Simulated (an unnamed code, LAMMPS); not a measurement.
# Glassy 48SiO2-28Al2O3-12SrO-12ZnO (mol %) (132 atoms): a short ab initio trajectory, part 2 of 3

Aim: follow glassy 48SiO2-28Al2O3-12SrO-12ZnO (mol %) (132 atoms) for a short time with forces from DFT, then look at structure and electrons in the last frame.

unnamed code; Kohn-Sham DFT, PBE, PAW (set soft_2), plane waves.

The cell: 19 Si, 22 Al, 5 Sr, 5 Zn and 81 O. The quench rate of 10 K/ps far exceeds what a furnace or splat quench reaches. The starting topology of bonds comes from the classical model. The Brillouin zone is sampled at Γ only, in a cell whose shortest periodic width is 12 Å.

So far. Step 3 (Dynamics at 400 K): Mean square displacement from the first frame to the last: Si 0.037 Å², Al 0.028 Å², Sr 0.063 Å², Zn 0.085 Å², O 0.063 Å².

### Step 3. Dynamics at 400 K (continued)

The mean square displacement by time lag:

```
time lag (fs)  Al (Å²)   O (Å²)  Si (Å²)  Sr (Å²)  Zn (Å²)
          1.0   3.0e-5   5.5e-5   3.5e-5   9.1e-6   1.5e-5
          5.0   7.4e-4  0.00135   8.5e-4   2.3e-4   3.8e-4
         10.0  0.00277  0.00498  0.00313   9.0e-4  0.00149
         16.0  0.00635   0.0110  0.00686  0.00228  0.00373
         21.0  0.00967   0.0162   0.0100  0.00388  0.00627
         25.0   0.0122   0.0201   0.0123  0.00542  0.00871
         30.0   0.0151   0.0245   0.0146  0.00766   0.0122
         34.0   0.0171   0.0277   0.0162  0.00967   0.0152
         39.0   0.0191   0.0315   0.0178   0.0124   0.0194
         46.0   0.0213   0.0362   0.0195   0.0167   0.0255
         50.0   0.0224   0.0384   0.0204   0.0193   0.0291
         55.0   0.0237   0.0408   0.0216   0.0228   0.0337
```

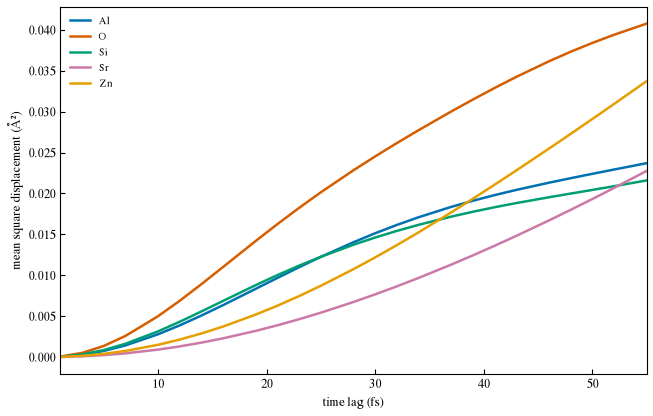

Mean square displacement against time lag.

Over the second half of 110 fs the temperature averages 380 K with swings of 17 K r.m.s. The conserved energy stays within 0.051 meV/atom, peak to peak. From first frame to last Zn has the largest mean square displacement, 0.085 Å² at the end; the farthest move is 0.46 Å. The run spans 0.11 ps, too short for its means to be equilibrium values.

### Step 4. Structure statistics late in the run

The g(r) is a mean over the second half; what follows it is taken at the last frame.

Density 3.18 g/cm³, 12.60 Å³ an atom.

Mean of 15 frames. g(r), total and by pair (bins of 0.2 Å):

```
r (Å)  total   O-O  O-Al  O-Si  O-Sr  O-Zn  Al-Al
 1.50   0.56  0.00  0.00  3.20  0.00  0.00   0.00
 1.70   2.94  0.00  6.63  8.95  0.00  0.18   0.00
 1.90   0.95  0.00  3.76  0.09  0.00  3.54   0.00
 2.10   0.16  0.00  0.14  0.00  0.09  2.77   0.00
 2.30   0.12  0.07  0.05  0.00  0.83  0.97   0.00
 2.50   0.58  1.06  0.11  0.00  2.74  0.73   0.00
 2.70   1.52  3.51  0.13  0.00  2.56  0.59   0.19
 2.90   1.12  2.00  0.22  0.06  1.13  0.53   1.94
 3.10   1.14  1.31  0.41  0.38  0.66  0.46   3.36
 3.30   1.09  0.77  1.02  0.99  1.08  0.85   2.37
 3.50   0.89  0.68  1.08  1.23  0.56  0.72   0.52
 3.70   0.86  0.54  1.12  1.25  0.39  1.10   0.29
 3.90   0.99  0.59  1.39  1.42  1.34  1.31   0.51
 4.10   1.08  0.71  1.42  1.77  1.02  1.36   0.29
 4.30   1.16  0.80  1.71  1.63  0.93  1.08   0.52
 4.50   1.00  0.82  1.27  1.13  0.92  1.18   0.82
 4.70   1.00  1.00  0.97  0.84  1.42  1.35   1.32
 4.90   1.08  1.48  0.65  0.67  1.24  1.18   1.10
 5.10   0.98  1.33  0.65  0.53  1.21  0.76   1.05
 5.30   0.98  1.35  0.62  0.67  1.22  0.54   0.74
 5.50   0.99  1.18  0.72  0.84  1.11  0.79   1.18
 5.70   0.97  0.96  0.98  0.91  0.63  0.80   0.99
```

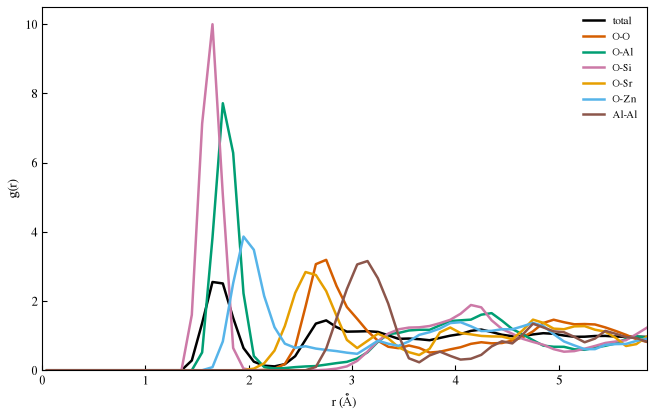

Pair distribution functions, lightly smoothed.

Bonds by pair of elements; cutoffs follow the first minimum of g(r), held within bounds set by covalent radii, and pairs that aren't listed don't count as bonded:

```
pair A-B  cutoff (Å)  bonds  mean length (Å)  spread (Å)  shortest (Å)  B about A  A about B
    O-Al        2.27     91             1.80       0.076          1.61       1.12       4.14
    O-Si        2.16     76             1.64       0.047          1.55      0.938          4
    O-Sr        3.05     32             2.67       0.199          2.23      0.395        6.4
    O-Zn        2.43     20             2.06       0.156          1.81      0.247          4
```

The cutoff for O-Sr falls short of the minimum of g(r), so counts run low and odd coordinations can be artefacts.

How many atoms have how many bonded neighbours:

```
element  mean   2   3   4  5  6  7  8
     Al  4.14   0   0  19  3  0  0  0
      O  2.70  30  45   6  0  0  0  0
     Si     4   0   0  19  0  0  0  0
     Sr   6.4   0   0   0  1  2  1  1
     Zn     4   0   1   3  1  0  0  0
```

Bond angles, per cent of each kind in bins of 5°:

```
angle (°)  O-Al-O  O-Si-O  O-Sr-O  Al-O-Si  Al-O-Al
    50–55     0.0     0.0     3.4      0.0      0.0
    55–60     0.0     0.0     7.9      0.0      0.0
    60–65     0.0     0.0     3.4      0.0      0.0
    65–70     0.7     0.0     2.2      0.0      0.0
    70–75     0.0     0.0    10.1      0.0      0.0
    75–80     0.7     0.0     6.7      0.0      0.0
    80–85     1.4     0.0     1.1      0.0      0.0
    85–90     4.2     0.0     7.9      0.0      0.0
    90–95     9.7     0.9     3.4      0.0      0.0
   95–100     4.9     6.1     7.9      0.0      3.2
  100–105    19.4    17.5     4.5      0.0      0.0
  105–110    18.8    28.9     5.6      9.4     12.9
  110–115    13.9    28.1     2.2      3.8      9.7
  115–120     9.7    14.0     3.4     11.3     16.1
  120–125     6.9     4.4     4.5      7.5     32.3
  125–130     4.2     0.0     4.5     17.0      3.2
  130–135     1.4     0.0     4.5      3.8     12.9
  135–140     2.1     0.0     2.2     13.2      9.7
  140–145     0.0     0.0     3.4     11.3      0.0
  145–150     0.7     0.0     1.1      3.8      0.0
  150–155     0.0     0.0     5.6      1.9      0.0
  155–160     0.7     0.0     2.2      5.7      0.0
  160–165     0.0     0.0     0.0      3.8      0.0
  165–170     0.0     0.0     1.1      3.8      0.0
  170–175     0.0     0.0     0.0      3.8      0.0
  175–180     0.7     0.0     1.1      0.0      0.0
```

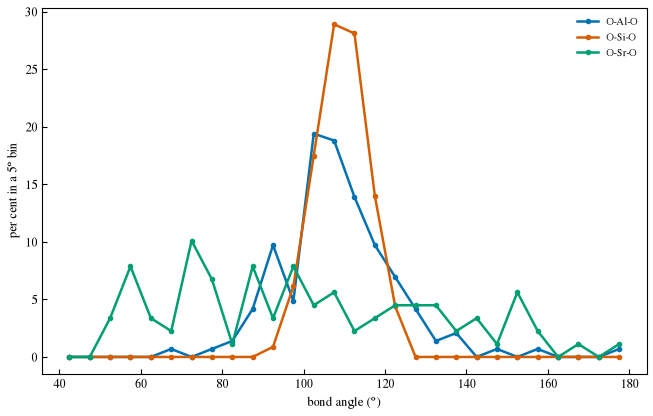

Distributions of the most common bond angles.

Bond angles (no mean is given where the spread exceeds 20°):

```
  angle  count  mean (°)  spread (°)
 O-Al-O    144       109        14.5
 O-Si-O    114       109         6.2
 O-Sr-O     89         -           -
Al-O-Si     53       134        17.5
Al-O-Al     31       121          10
```

Oxygen atoms by the number of network formers (Si, P, Ge, B, Al, As, Ga) bound to them:

```
network formers bound to O  O atoms  per cent
                         0        0         0
                         1        6       7.4
                         2       64        79
                         3       11      13.6
```

Network units: each former by its oxygen neighbours and how many of them bridge to another former:

```
former  O neighbours  bridging O  atoms
    Si             4           3      4
    Si             4           4     15
    Al             4           3      1
    Al             4           4     18
    Al             5           4      1
    Al             5           5      2
```

Bond length by coordination (bonds to H left out):

```
element  coordination  atoms  mean bond length (Å)
     Al             4     19                  1.79
     Al             5      3                  1.86
      O             2     30                  1.67
      O             3     45                  1.94
      O             4      6                  2.20
     Sr             5      1                  2.70
     Sr             6      2                  2.64
     Sr             7      1                  2.63
     Sr             8      1                  2.73
     Zn             3      1                  1.94
     Zn             4      3                  2.07
     Zn             5      1                  2.11
```

Rings of the network by King's shortest-path rule, up to 12 atoms, one path for each pair of neighbours; H, halogens, alkali and alkaline-earth atoms are left out, and the last column divides by all other atoms, bonded or not:

```
ring size (atoms)  rings  per network atom
                4      5             0.039
                6     17             0.134
                8     37             0.291
               10     35             0.276
               12     29             0.228
```

The O-Al-O angle averages 109° with a spread of 14°. Counting bonds to Si and Al alone, not to Zn, 79 % of the oxygens join two of these atoms and 7 % one; 14 % join three. The commonest Al unit has 4 oxygens, 4 of them shared with other formers (18 of 22 atoms). Rings of 8 atoms are the most common (30 % of those counted); sizes run from 4 to 12, where the search stops.

### Step 5. Single point at the last frame

The last frame is solved again with fuller output, to read the electronic structure of a thermally displaced geometry.

File input.yaml:

```yaml
crystal:
  lattice:
    - [11.8489, 0.0, 0.0]
    - [0.0, 11.8489, 0.0]
    - [0.0, 0.0, 11.8489]
  atoms:
    - { symbol: Si, position: [0.74134, 0.81932, 0.53389] }
    - { symbol: Si, position: [0.80896, 0.52676, 0.31485] }
    - { symbol: Si, position: [0.87159, 0.96819, 0.71392] }
    - { symbol: Si, position: [0.37076, 0.48483, 0.30938] }
    - { symbol: Si, position: [0.5301, 0.03141, 0.72951] }
    - { symbol: Si, position: [0.05991, 0.46602, 0.34591] }
    - { symbol: Si, position: [0.09193, 0.73622, 0.34866] }
    - { symbol: Si, position: [0.03776, 0.46451, 0.96665] }
    - { symbol: Si, position: [0.86054, 0.10084, 0.28457] }
    - { symbol: Si, position: [0.38689, 0.59622, 0.52086] }
    - { symbol: Si, position: [0.0094, 0.65994, 0.82201] }
    - { symbol: Si, position: [0.47578, 0.3574, 0.77662] }
    - { symbol: Si, position: [0.11214, 0.96649, 0.65224] }
    - { symbol: Si, position: [0.44258, 0.05027, 0.48168] }
    - { symbol: Si, position: [0.96927, 0.14588, 0.07869] }
    - { symbol: Si, position: [0.63212, 0.55863, 0.78489] }
    - { symbol: Si, position: [0.56518, 0.75814, 0.19616] }
    - { symbol: Si, position: [0.27155, 0.41735, 0.66456] }
    - { symbol: Si, position: [0.85806, 0.29622, 0.91961] }
    - { symbol: Al, position: [0.86698, 0.2402, 0.65687] }
    - { symbol: Al, position: [0.26736, 0.08069, 0.1128] }
    - { symbol: Al, position: [0.61453, 0.63689, 0.44025] }
    - { symbol: Al, position: [0.4136, 0.78605, 0.91309] }
    - { symbol: Al, position: [0.04018, 0.41129, 0.58585] }
    - { symbol: Al, position: [0.91669, 0.87663, 0.96278] }
    - { symbol: Al, position: [0.28317, 0.25837, 0.45897] }
    - { symbol: Al, position: [0.28206, 0.01194, 0.86597] }
    - { symbol: Al, position: [0.77899, 0.46899, 0.56927] }
    - { symbol: Al, position: [0.16164, 0.26536, 0.23542] }
    - { symbol: Al, position: [0.53251, 0.97515, 0.07453] }
    - { symbol: Al, position: [0.04342, 0.92582, 0.16385] }
    - { symbol: Al, position: [0.17153, 0.58162, 0.16289] }
    [... 94 atom lines left out ...]
    - { symbol: O, position: [0.16715, 0.02192, 0.76663] }
    - { symbol: O, position: [0.9493, 0.191, 0.95035] }
    - { symbol: O, position: [0.60333, 0.72124, 0.32357] }
    - { symbol: O, position: [0.34319, 0.96578, 0.49386] }
    - { symbol: O, position: [0.61829, 0.08951, 0.02906] }
    - { symbol: O, position: [0.51662, 0.87546, 0.96911] }
kpoints:
  mp_grid: { grid: [1, 1, 1] }
hamiltonian:
  xc: pbe
scf:
  occupations: { method: fixed }
output:
  forces: true
  stress: true
  populations: true
  dos:
    method: { smearing: { sigma: 0.08 } }
    de: 0.1
    projected: { site_lists: { Al: [Al], O: [O], Si: [Si], Sr: [Sr], Zn: [Zn] } }
  eigenvalues: true
  write_density: true
  write_potential: true
  volumetric_format: npy
  elf: true
```

Command:

```bash
> dft run input.yaml --threads 4 --pin off --max-ram 8192MiB --backend cpu --events-out ev --progress --plain --runs-dir out
```

Numbers of over 12 decimals in the logs are rounded to 6 here.

The log of the run:

```text
[...]
Crystal: 132 atoms, lattice volume = 1663.543 Å³
Basis set: ecut = 420 eV, 32531 PW (Γ), exchange–correlation on 160×160×160 points (8 copies of the dense FFT grid, shifted against one another)
Bands: 501, of which v1, the nominal top of the filled ones, is band 369 counted from 1 (368 counted from 0)
Symmetry: 1 space group operations
[...]
k-points: 1
[...]
SCF iter   1: F=—  HF=-104335.504780 eV  |F-HF|=—  |Δ(HF+E_count)|=         —  Δρ=2.18e-3  dr2=1.40e-1  ethr=1.77e-3  ⟨swp⟩=4.0  Hψ=1921  notcnv=0  defer=130
[...]
SCF iter  10: F=-104335.501431 eV  HF=-104335.501431 eV  |F-HF|=3.77e-9  |Δ(HF+E_count)|=   8.00e-8  Δρ=1.56e-6  dr2=3.54e-8  ethr=1.36e-11  ⟨swp⟩=25.0  Hψ=5020  notcnv=0
SCF 1 converged in 10 iterations: F = -104335.501431 eV  dr2 = 3.54e-8
[...]
SCF converged after 10 iterations
Free energy (F): -104335.501431 eV
[...]
Internal energy: -104335.501431 eV  (E = F + TS)
E sigma→0 (E₀):  -104335.501431 eV
Fermi energy:    4.816685 eV
[...]
--- Forces (eV/Å), atoms counted from 1 ---
  atom   1  Si     0.03156052    -0.03333328     1.18546364
  atom   2  Si    -0.88511913     1.57748646     1.65902976
  atom   3  Si    -2.67030317     0.96297028    -0.53435921
  atom   4  Si    -0.78956151     0.39324133     0.78153003
  atom   5  Si    -3.49515845    -0.77320121    -2.05937656
  atom   6  Si     0.14351438     1.05595225    -0.25818658
  atom   7  Si    -0.60511991     0.18442112    -0.52958024
  atom   8  Si     1.27880842    -1.88720971     0.67990556
  atom   9  Si     2.70944639    -1.07527726     0.98846091
  atom  10  Si    -1.35293228     1.53100826    -1.53749989
  atom  11  Si     1.31556358     0.26625305     1.09756544
  atom  12  Si    -0.84031670     0.34423814    -1.55237578
  atom  13  Si    -0.41154272     0.78330754    -0.00225933
  atom  14  Si     0.59840843     1.09464871     0.01300657
[...]
atom 131  O     -0.57355594    -0.35671266     1.15073940
  atom 132  O     -0.05354099     0.14528347     0.16248969
  max |Σ_I F_I| component: 1.14e-4 eV/Å
--- Stress (GPa, compression-positive) ---
        3.366925       0.157049      -1.607554
        0.157056       2.623734       1.370522
       -1.607558       1.370533       2.672545
  P = ⅓ Tr σ = 2.8877 GPa (28.877 kbar)
--- Band table (eV) ---
[...]
--- Löwdin populations: 132 sites ---
  site symbol       q [e]
     0     Si      2.2822
     1     Si      2.3355
     2     Si      2.2770
[...]
131      O      6.9427
  spilling = 0.010977 (of n_electrons = 738.000000)
```

Run time: 45 s. Hardware: 4 threads of Arm Neoverse V1, shared host; peak memory 2.5 GiB; 2.9 min of CPU time.

Read from the output:

| Quantity | Value |
| --- | --- |
| free energy | -104335.5014 eV |
| free energy per atom | -790.4205 eV/atom |
| SCF cycles | 10 |
| pressure | 2.888 GPa |
| r.m.s. force component | 0.8564 eV/Å |
| longest force | 4.13 eV/Å |
| Fermi energy | 4.817 eV |
| gap (highest filled to lowest empty level) | 3.048 eV |
| spilling of the projection | 0.01098 |

Length of the force by element:

```
element  coordination  atoms  mean length of the force (eV/Å)  spread  least   most
     Al           all     22                             1.45   0.632  0.689   3.76
      O           all     81                             1.18   0.612  0.224   3.12
     Si           all     19                             1.93   0.909  0.825   4.13
     Sr           all      5                            0.653   0.219  0.281  0.969
     Zn           all      5                            0.704   0.429  0.221   1.47
```

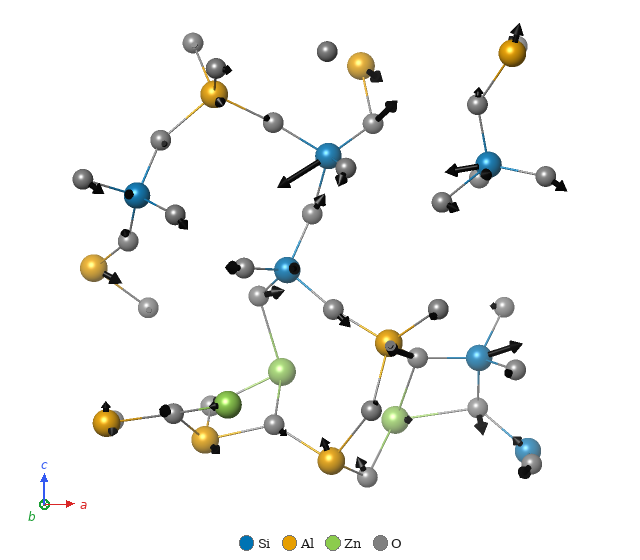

Forces as arrows; the longest in the cell is 4.13 eV/Å. Drawn is a slice 4 Å thick, seen along the normal of the ac plane. Bonds to atoms that aren't drawn are left out.

Löwdin charges by element (they lack the spilled electrons, 0.061 e an atom on average):

```
element  coordination  atoms  mean charge (e)  spread  least    most
     Al           all     22             1.31  0.0458   1.23    1.38
      O           all     81           -0.861  0.0643  -1.08  -0.743
     Si           all     19             1.70  0.0279   1.64    1.74
     Sr           all      5             1.85  0.0199   1.82    1.88
     Zn           all      5             1.51  0.0145   1.48    1.52
```

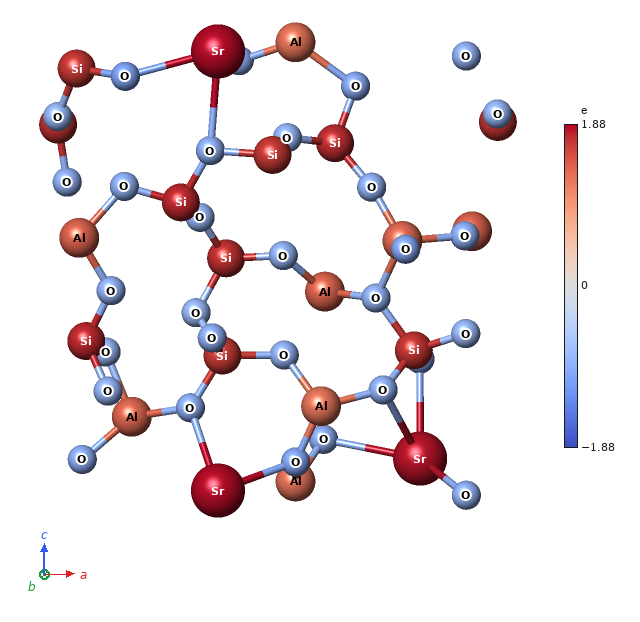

Atoms coloured by Löwdin charge. Drawn is a slice 4 Å thick, seen along the normal of the ac plane. Bonds to atoms that aren't drawn are left out.

(Continued in part 3 of 3.)

[Logs are printed without paths, hosts, clocks, repeated set-up lines and the standing remarks that a program may print on its own settings, such as how far it seeks lower states.]

[Hosts, paths, dates, database ids (printed as entryN), source tags and the programs' standing remarks are cut or masked in the printed files.]
